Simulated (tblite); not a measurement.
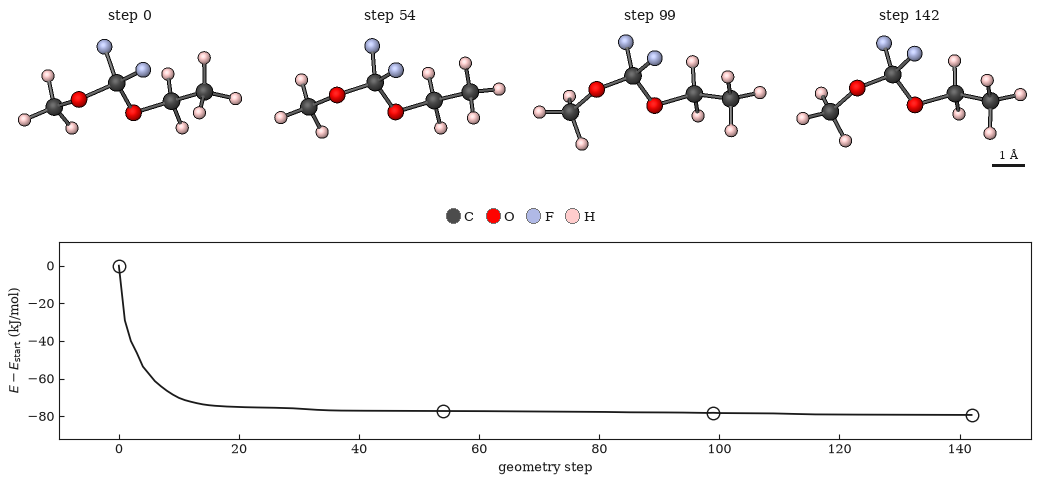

Frames of a relaxation of C₄H₈F₂O₂, marked on the history of the run. The picture is a ball-and-stick view, seen from a free direction.

Theory: tblite, GFN2-xTB geometry optimisation, gas phase. 

What happens along the run?

Over 142 geometry steps the energy falls by 79.4 kJ/mol. The largest move after the best rigid fit is that of an H atom, 0.96 Å. By element the largest moves are H 0.96 Å, F 0.66 Å, O 0.41 Å, C 0.38 Å. Near-neighbour distances that change, for instance: C–O 1.411 → 1.337 Å, C–H 1.134 → 1.087 Å, C–O 1.398 → 1.441 Å, C–O 1.369 → 1.334 Å. Among the angles between lasting bonds that change: C–O–C 104.3° → 115.2°, O–C–O 106.9° → 113.6°, F–C–O 104.1° → 110.4°. Groups turn about C–O by about 35°, C–C by about 25°. From step 0 to 54: an H atom moves most (0.52 Å), energy −77.3 kJ/mol. From step 54 to 99: an H atom moves most (0.68 Å), energy −0.96 kJ/mol. From step 99 to 142: H atoms move most (0.30 Å), energy −1.14 kJ/mol.

| step | E − E(0), kJ/mol |
| --- | --- |
| 0 | 0.00 |
| 1 | -29.10 |
| 2 | -40.05 |
| 3 | -46.44 |
| 4 | -53.64 |
| 5 | -57.55 |
| 6 | -61.38 |
| 7 | -64.10 |
| 8 | -66.51 |
| 9 | -68.57 |
| 10 | -70.29 |
| 17 | -74.72 |
| 24 | -75.42 |
| 31 | -76.23 |
| 38 | -77.07 |
| 45 | -77.16 |
| 52 | -77.23 |
| 59 | -77.32 |
| 66 | -77.44 |
| 73 | -77.52 |
| 79 | -77.72 |
| 86 | -77.96 |
| 93 | -78.08 |
| 100 | -78.35 |
| 107 | -78.48 |
| 114 | -78.95 |
| 121 | -79.17 |
| 128 | -79.26 |
| 135 | -79.32 |
| 142 | -79.36 |

Run time: the GFN2-xTB geometry optimisation behind this (16 atoms in its input) took 0.59 s on one thread of Arm Neoverse V2, with a peak memory of 0.18 GiB. The host was shared with other jobs.
